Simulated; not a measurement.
Single-point calculation of MgO2

System: MgO2 (slab, 3 atoms in the cell).
Method: DFT, PBE, dispersion d3bj, plane waves, PAW, PAW set soft_1, spin-polarised.

Figures and captions count atoms from 1; the log counts them from 0 in places.

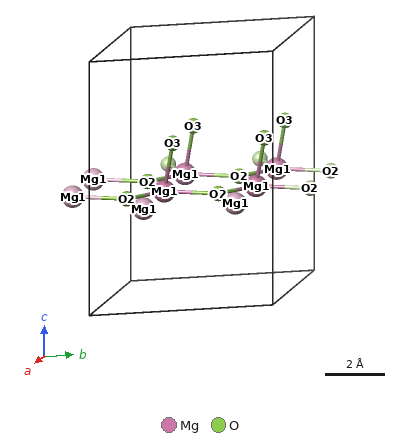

*The structure (ball-and-stick view of the 2 × 2 repeat of the cell, with the vacuum cut short, seen slightly off an axis; neighbours outside the cell are drawn fainter; atoms are numbered from 1 in the order of the input). An atom can appear more than once, as a periodic image.*

Near neighbours in the periodic cell (some may lie outside the picture): Mg has 4 O at 1.90 to 2.08 Å; O has 3 Mg at 1.90 Å; O has 1 Mg at 2.08 Å.

## Input file
```yaml
crystal:
  lattice:
    - [3.2945171172, 0.0, 0.0]
    - [-1.6472585586, 2.8531355167, 0.0]
    - [0.0, 0.0, 15.5]
  atoms:
    - { symbol: Mg, position: [0.3333333333, 0.6666666666, 0.2580645161] }
    - { symbol: O, position: [0.6666666667, 0.3333333333, 0.2580645161] }
    - { symbol: O, position: [0.6666666667, 0.8333333333, 0.3773865184], spin: 2.0 }
basis:
  ecutwfc: "450 eV"
kpoints:
  mp_grid: { grid: [9, 9, 1] }
hamiltonian:
  xc: pbe
  pseudopotentials: { kind: paw, paw: { folder: soft_1 } }
  dispersion: d3bj
scf:
  occupations: { method: gaussian, width: 0.05 }
output:
  forces: true
  eigenvalues: true
magnetization:
  spin_polarized: true
efield:
  axis: 3
  dipole_correction: true
  ramp_width: 0.04
```

Run on 1 thread of AMD EPYC (Zen 5), 32 GiB of memory available, shared host.

Run as:
```bash
dft run input.yaml --threads 1 --pin off --max-ram 3072MiB --backend cpu --events-out ev --progress --plain --runs-dir out
```

## What the program printed
```
Engine: dft, x86_64-unknown-linux-gnu
Pseudopotentials: kind: paw
Pseudopotential: Mg, paw, valence charge 10, recommended cutoff 420 eV (normal), [file]
Pseudopotential: O, paw, valence charge 6, recommended cutoff 420 eV (normal), [file]
Functional definition: PBE
  parameter kappa = 0.804
  parameter beta = 0.06672455060314922
  exchange = pbe_x(kappa = kappa, mu = beta*pi^2/3)
  correlation = pbe_c(beta = beta)
Crystal: 3 atoms, lattice volume = 145.695 Å³
Basis set: ecut = 450 eV, 3161 PW (Γ), exchange–correlation on 48×48×216 points (8 copies of the dense FFT grid, shifted against one another)
Bands: 16, of which v1, the nominal top of the filled ones, is band 11 counted from 1 (10 counted from 0)
Symmetry: 2 space group operations
k-points: 25 of 81 (time reversal used)
Non-local potential: Mg, projectors of the file, l = 0: 3, l = 1: 2, l = 2: 1
Non-local potential: O, projectors of the file, l = 0: 2, l = 1: 2, l = 2: 1
PAW form: soft (Blöchl's): semilocal exchange-correlation on the pseudo side does not see the compensation charge
PAW one-centre angular grid: Mg, 110 points (default); XC on 64 Gauss nodes
PAW one-centre angular grid: O, 110 points (default); XC on 64 Gauss nodes
Initial density: superposition of atomic densities (neutral atoms: chi_scale 0, normalization atom)
Starting moments: Σ|m| = 2 μB on 1 of 3 sites
Initial wavefunctions: pseudopotential atomic-orbital guess
Functional: x = pbe(κ = 0.804, μ = 0.2195149727645171), c = pbe(β = 0.06672455060314922)
SCF iter   1: F=—  HF=-3058.582882 eV  |F-HF|=—  |Δ(HF+E_count)|=         —  Δρ=4.45e-2 (↑4.17e-2 ↓4.45e-2)  dr2=1.14e1  dr2_m=2.22e-1  M=2.000 μB ∫|m|=2.014 μB  β_m=1.00  ethr=3.10e-3  p=-0.000 e·Å  D=-6.21e-6 V/Å  ΔV_dip=0.00 eV  dr2_dipole=5.93e-3  V_vac-E_F(+/−)=8.67/8.67 eV  ⟨swp⟩=6.4  Hψ=4727  notcnv=0
efield: sawtooth ramp at fractional position 0.7977 (placed from the atoms, in the widest stretch of the axis that holds none; the zero of the levels goes with the place), width 0.0400; the density the first Hamiltonian is built on has a dipole p = -0.000 e·Å; the dipole correction subtracts the counter field D = -6.21e-6 V/Å, which shifts the + side's vacuum level by +0.00 eV against the − side's; the planar-averaged density in the ramp window peaks in size at 7.3e-6 e/Å³
preconditioner: auto → none  [insulator: Δε(μ)=0.151 eV  Ē_g=14.994 eV  σ=0.050 eV  W_gap=0.97  n_scr=8 (ndim 8)  ℏωp=11.5 eV  f_vac=0.654  D(μ)=0.10/eV (n_scr^D=0)  ε∞_Penn≈1.6]
SCF iter   2: F=—  HF=-3057.233404 eV  |F-HF|=—  |Δ(HF+E_count)|=    1.35e0  Δρ=8.48e-2 (↑3.89e-2 ↓8.48e-2)  dr2=2.90e1  dr2_m=1.91e0  M=0.636 μB ∫|m|=0.825 μB  β_m=0.30  ethr=3.10e-3  p=0.029 e·Å  D=3.64e-2 V/Å  ΔV_dip=-0.56 eV  dr2_dipole=4.24e0  V_vac-E_F(+/−)=6.93/7.50 eV  ⟨swp⟩=3.1  Hψ=2031  notcnv=0  defer=25  κ⁻¹=1.0e0(r=1)
preconditioner: auto → LDOS  [metal: Δε(μ)=0.032 eV  Ē_g=13.418 eV  σ=0.050 eV  W_gap=0.34  n_scr=8 (ndim 8)  ℏωp=11.5 eV  f_vac=0.665  D(μ)=2.64/eV (n_scr^D=8)]
spin=Collinear: LDOS preconditioning applied to the charge; magnetization (m = ρ↑ − ρ↓) channel mixes plain (no charge-response kernel on spin).
SCF iter   3: F=—  HF=-3056.644967 eV  |F-HF|=—  |Δ(HF+E_count)|=   5.88e-1  Δρ=2.46e-2 (↑2.43e-2 ↓2.46e-2)  dr2=3.05e0  dr2_m=2.06e-1  M=2.000 μB ∫|m|=2.022 μB  β_m=1.00  ethr=3.10e-3  p=-0.034 e·Å  D=-4.19e-2 V/Å  ΔV_dip=0.65 eV  dr2_dipole=6.48e-3  V_vac-E_F(+/−)=8.64/7.99 eV  ⟨swp⟩=2.5  Hψ=1840  notcnv=0  defer=25  κ⁻¹=4.2e-3(r=2)
SCF iter   4: F=—  HF=-3055.996891 eV  |F-HF|=—  |Δ(HF+E_count)|=   6.48e-1  Δρ=1.61e-2 (↑7.40e-3 ↓1.61e-2)  dr2=4.99e-1  dr2_m=9.57e-2  M=2.000 μB ∫|m|=2.044 μB  β_m=0.30  ethr=3.10e-3  p=-0.120 e·Å  D=-1.49e-1 V/Å  ΔV_dip=2.31 eV  dr2_dipole=6.96e-2  V_vac-E_F(+/−)=7.66/5.35 eV  ⟨swp⟩=2.7  Hψ=1822  notcnv=0  defer=41  κ⁻¹=4.1e-4(r=3)
SCF iter   5: F=—  HF=-3056.027375 eV  |F-HF|=—  |Δ(HF+E_count)|=   3.05e-2  Δρ=4.07e-3 (↑4.07e-3 ↓2.95e-3)  dr2=3.48e-2  dr2_m=7.04e-3  M=2.000 μB ∫|m|=2.042 μB  β_m=1.00  ethr=2.27e-3  p=-0.165 e·Å  D=-2.05e-1 V/Å  ΔV_dip=3.17 eV  dr2_dipole=1.72e-4  V_vac-E_F(+/−)=7.79/4.62 eV  ⟨swp⟩=2.4  Hψ=1415  notcnv=0  defer=43  κ⁻¹=1.2e-4(r=4)
SCF iter   6: F=—  HF=-3056.062188 eV  |F-HF|=—  |Δ(HF+E_count)|=   3.48e-2  Δρ=1.46e-3 (↑1.41e-3 ↓1.46e-3)  dr2=4.09e-3  dr2_m=1.02e-3  M=2.000 μB ∫|m|=2.047 μB  β_m=0.30  ethr=1.58e-4  p=-0.189 e·Å  D=-2.35e-1 V/Å  ΔV_dip=3.64 eV  dr2_dipole=2.74e-4  V_vac-E_F(+/−)=7.70/4.07 eV  ⟨swp⟩=3.5  Hψ=1410  notcnv=0  defer=43  κ⁻¹=1.2e-5(r=5)
SCF iter   7: F=—  HF=-3056.081078 eV  |F-HF|=—  |Δ(HF+E_count)|=   1.89e-2  Δρ=1.01e-3 (↑8.92e-4 ↓1.01e-3)  dr2=4.22e-4  dr2_m=9.85e-4  M=2.000 μB ∫|m|=2.048 μB  β_m=1.20  ethr=1.86e-5  p=-0.188 e·Å  D=-2.34e-1 V/Å  ΔV_dip=3.62 eV  dr2_dipole=1.44e-5  V_vac-E_F(+/−)=7.68/4.06 eV  ⟨swp⟩=2.8  Hψ=1301  notcnv=0  defer=43
Mixer restart at iter 7: flushing history
spin-set hold released at iteration 7 (site moments contracting): the magnetisation degrees of freedom join the quasi-Newton model from the next iteration; the mixer history was flushed
SCF iter   8: F=—  HF=-3056.088823 eV  |F-HF|=—  |Δ(HF+E_count)|=   7.75e-3  Δρ=9.85e-4 (↑3.18e-4 ↓9.85e-4)  dr2=9.31e-4  dr2_m=2.15e-4  M=2.000 μB ∫|m|=2.050 μB  β_m=0.55  ethr=1.92e-6  p=-0.188 e·Å  D=-2.33e-1 V/Å  ΔV_dip=3.62 eV  dr2_dipole=2.80e-5  V_vac-E_F(+/−)=7.67/4.05 eV  ⟨swp⟩=2.1  Hψ=1319  notcnv=0  defer=43
density mixer auto → msr1: a metal under ldos (density of states about μ 0.84 of a free-electron gas's, 8 screened modes)
SCF iter   9: F=—  HF=-3056.095723 eV  |F-HF|=—  |Δ(HF+E_count)|=   6.90e-3  Δρ=5.27e-4 (↑1.88e-4 ↓5.27e-4)  dr2=3.05e-4  dr2_m=7.96e-5  M=2.000 μB ∫|m|=2.051 μB  β_m=0.73  ethr=1.92e-6  p=-0.189 e·Å  D=-2.35e-1 V/Å  ΔV_dip=3.64 eV  dr2_dipole=2.05e-5  V_vac-E_F(+/−)=7.65/4.01 eV  ⟨swp⟩=2.2  Hψ=1325  notcnv=0  defer=43
SCF iter  10: F=—  HF=-3056.097139 eV  |F-HF|=—  |Δ(HF+E_count)|=   1.42e-3  Δρ=1.28e-4 (↑1.28e-4 ↓1.18e-4)  dr2=4.61e-5  dr2_m=5.19e-6  M=2.000 μB ∫|m|=2.052 μB  β_m=0.77  ethr=1.39e-6  p=-0.188 e·Å  D=-2.33e-1 V/Å  ΔV_dip=3.62 eV  dr2_dipole=2.72e-7  V_vac-E_F(+/−)=7.62/4.00 eV  ⟨swp⟩=2.2  Hψ=1303  notcnv=0  defer=43
SCF iter  11: F=—  HF=-3056.097169 eV  |F-HF|=—  |Δ(HF+E_count)|=   3.00e-5  Δρ=8.56e-5 (↑6.59e-5 ↓8.56e-5)  dr2=2.13e-5  dr2_m=1.69e-6  M=2.000 μB ∫|m|=2.052 μB  β_m=0.65  ethr=2.09e-7  p=-0.187 e·Å  D=-2.33e-1 V/Å  ΔV_dip=3.60 eV  dr2_dipole=8.66e-9  V_vac-E_F(+/−)=7.61/4.01 eV  ⟨swp⟩=2.0  Hψ=1306  notcnv=0  defer=43
SCF iter  12: F=—  HF=-3056.097167 eV  |F-HF|=—  |Δ(HF+E_count)|=   2.43e-6  Δρ=3.86e-5 (↑1.43e-5 ↓3.86e-5)  dr2=6.71e-7  dr2_m=8.34e-7  M=2.000 μB ∫|m|=2.052 μB  β_m=0.81  ethr=9.70e-8  p=-0.187 e·Å  D=-2.33e-1 V/Å  ΔV_dip=3.61 eV  dr2_dipole=7.20e-8  V_vac-E_F(+/−)=7.61/4.00 eV  ⟨swp⟩=2.0  Hψ=1064  notcnv=0  defer=43
SCF iter  13: F=—  HF=-3056.097169 eV  |F-HF|=—  |Δ(HF+E_count)|=   1.75e-6  Δρ=2.37e-5 (↑6.30e-6 ↓2.37e-5)  dr2=4.68e-7  dr2_m=2.79e-7  M=2.000 μB ∫|m|=2.052 μB  β_m=0.91  ethr=3.05e-9  p=-0.187 e·Å  D=-2.33e-1 V/Å  ΔV_dip=3.61 eV  dr2_dipole=6.74e-8  V_vac-E_F(+/−)=7.61/4.00 eV  ⟨swp⟩=2.0  Hψ=1097  notcnv=0  defer=43
SCF iter  14: F=—  HF=-3056.097169 eV  |F-HF|=—  |Δ(HF+E_count)|=   3.61e-7  Δρ=7.71e-6 (↑4.05e-6 ↓7.71e-6)  dr2=6.38e-8  dr2_m=2.37e-8  M=2.000 μB ∫|m|=2.052 μB  β_m=0.88  ethr=4.55e-10  p=-0.187 e·Å  D=-2.33e-1 V/Å  ΔV_dip=3.61 eV  dr2_dipole=6.75e-10  V_vac-E_F(+/−)=7.61/4.00 eV  ⟨swp⟩=9.0  Hψ=5041  notcnv=0
SCF iter  15: F=-3056.097169 eV  HF=-3056.097169 eV  |F-HF|=4.04e-9  |Δ(HF+E_count)|=   4.65e-8  Δρ=3.31e-6 (↑6.00e-7 ↓3.31e-6)  dr2=4.88e-9  dr2_m=4.31e-9  M=2.000 μB ∫|m|=2.052 μB  ethr=2.90e-10  p=-0.187 e·Å  D=-2.33e-1 V/Å  ΔV_dip=3.61 eV  dr2_dipole=8.72e-11  V_vac-E_F(+/−)=7.61/4.00 eV  ⟨swp⟩=6.1  Hψ=3406  notcnv=0
SCF 1 converged in 15 iterations: F = -3056.097169 eV  dr2 = 4.88e-9
  greatest PAW one-centre occupation: 1.000 electrons in one spin orbital (limit 2), on the Mg atom at site 0 (counted from 0), in its partial waves of l = 1
```

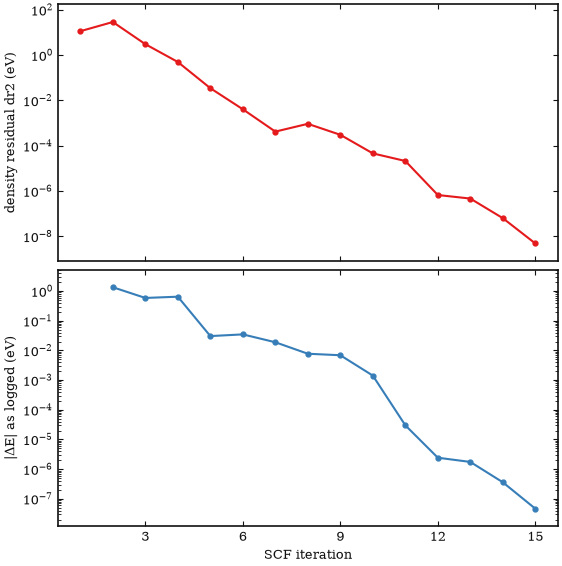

*Convergence of the self-consistent field: density residual dr2 and size of the energy change against the SCF iteration.*

The residual falls unevenly and jumps up by a factor of two or more 2 times on the way down.

```
SCF converged after 15 iterations
Magnetization: 2.0000 μB (12.0000 up, 10.0000 down)
Absolute magnetization: 2.0513 μB (∫|ρ↑−ρ↓|, with the PAW one-centre terms)
Spin contamination: 0.0065 ħ² per cell (⟨S²⟩ above its minimum at these occupations)
Per-site moments (μB) at R_I (Å): [(-0.0006531493743930575, 0.7846122670136004), (0.29180419859760925, 0.7846122670136004), (1.465417015221009, 0.8578714818440519)]
Free energy (F): -3056.097169 eV
Harris-Foulkes:  -3056.097169 eV  (|F-HF|=4.04e-9)
Internal energy: -3056.097169 eV  (E = F + TS)
E sigma→0 (E₀):  -3056.097169 eV
Fermi energy:    -3.440162 eV
Dipole field:    D = -0.232653 V/Å  (p = -0.187324 e·Å, saw-weighted, corrected)
Work function:   Φ+ = 7.6095 eV   Φ− = 4.0034 eV
Levels:          The Fermi level and band energies are counted from a zero that moves with the ramp; work functions are not
--- Per-component energies (eV) ---
  E_band       = -548.613123
  E_kinetic    = 400.882241
  E_local      = -10069.627306  (includes V_loc(G=0)·N_el)
  E_nonlocal   = 301.253366
  E_hartree    = 4580.697249
  E_xc         = -167.771319
  E_vxc        = -214.023500  (∫ρ·V_xc dr)
  E_paw        = -624.177349  (= ΣΔE_a)
  E_vpaw       = -126.385018  (= ΣTr[D̂ρ^β])
  E_aug_tail   = 0.000970  (compensation charges beyond the density's cutoff)
  E_efield     = 0.021791  (sawtooth field / dipole correction)
  E_vefield    = -2.107870  (∫n·V_field dr)
  E_ewald      = 2522.877956
  E_disp       = -0.254767  (pairwise vdW)
  E_smearing   = -0.000000  (= −TS)
  E_closure    = -0.000000  (closes the sum)
  Σ components = -3056.097169   (vs F -3056.097169, Δ=0.00e0)
--- Forces (eV/Å), atoms counted from 1 ---
  atom   1  Mg    -0.23461164    -0.13545309     1.32792682
  atom   2  O      0.20827301     0.12024648    -1.31601614
  atom   3  O      0.02634629     0.01521104    -0.01194650
  max |Σ_I F_I| component: 3.58e-5 eV/Å
--- Band table (eV; the first three rows and the last of 50) ---
  k-point 0 ↑: bands = ["-76.2919", "-43.1273", "-43.0099", "-43.0032", "-21.6745", "-20.2427", "-7.2632", "-6.5215", "-5.5336", "-5.3277", "-5.1134", "-4.8890", "-0.6700", "1.3408", "3.0036", "3.9772"]
  k-point 1 ↑: bands = ["-76.2917", "-43.1269", "-43.0133", "-43.0046", "-21.6267", "-20.2259", "-7.2689", "-6.7183", "-5.5525", "-5.3695", "-5.2140", "-4.8340", "-0.4421", "1.5966", "3.2697", "4.1908"]
  k-point 2 ↑: bands = ["-76.2912", "-43.1262", "-43.0228", "-43.0074", "-21.5019", "-20.1853", "-7.3874", "-7.0370", "-5.8411", "-5.4018", "-5.2587", "-4.7421", "0.1872", "2.3088", "4.0162", "4.8136"]
  k-point 24 ↓: bands = ["-76.2922", "-43.1275", "-43.0389", "-43.0202", "-19.7336", "-18.1675", "-7.0836", "-5.6500", "-5.0872", "-4.5121", "-3.0418", "-2.6386", "3.1169", "3.9759", "5.8779", "5.9951"]
```

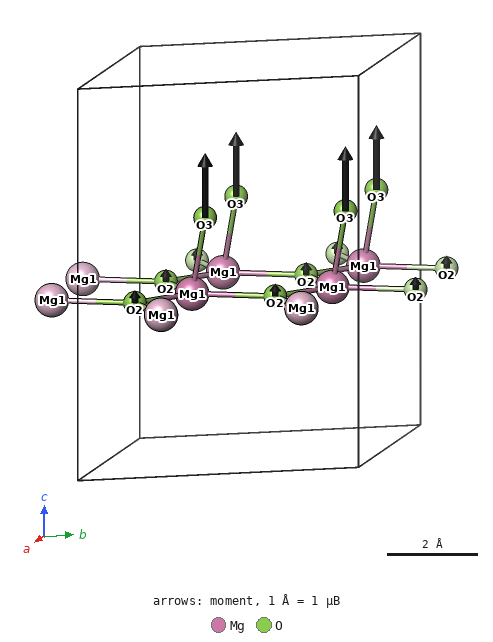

*Magnetic moments of the sites as black arrows (ball-and-stick view of the 2 × 2 repeat of the cell, with the vacuum cut short, seen slightly off an axis; neighbours outside the cell are drawn fainter; atoms are numbered from 1 in the order of the input); small moments hardly show. The run is collinear, so the axis drawn is arbitrary.*

Site moments: O3 (1.47 μB); O2 (0.29 μB). They are counted near the atoms and needn't add up to the moment of the cell.

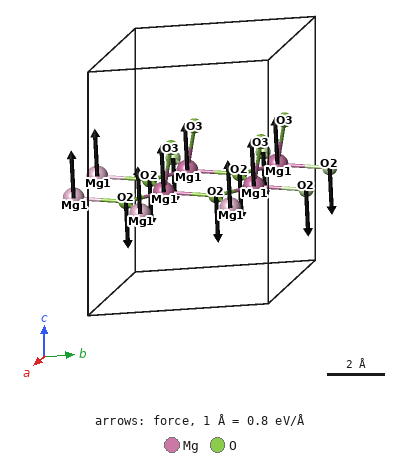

*Forces on the atoms as black arrows (ball-and-stick view of the 2 × 2 repeat of the cell, with the vacuum cut short, seen slightly off an axis; neighbours outside the cell are drawn fainter; atoms are numbered from 1 in the order of the input); the smallest are left out.*

The largest act on Mg1 (1.36 eV/Å); O2 (1.34 eV/Å). The geometry is not a stationary point of this energy.

## Key numbers

```tsv
quantity	value
outcome	converged
electrons treated	22
free energy	−3056.0972 eV
Fermi energy	−3.440 eV
gap on the k-point mesh	0.75 eV
net moment of the cell	2.00 μB
integrated absolute moment	2.05 μB
largest force (length of the vector)	1.355 eV/Å
wall time	6.1 s
peak memory	0.5 GiB
```

## Remarks

Settings chosen away from the usual ones: basis.ecutwfc set to 450 eV (from 420).
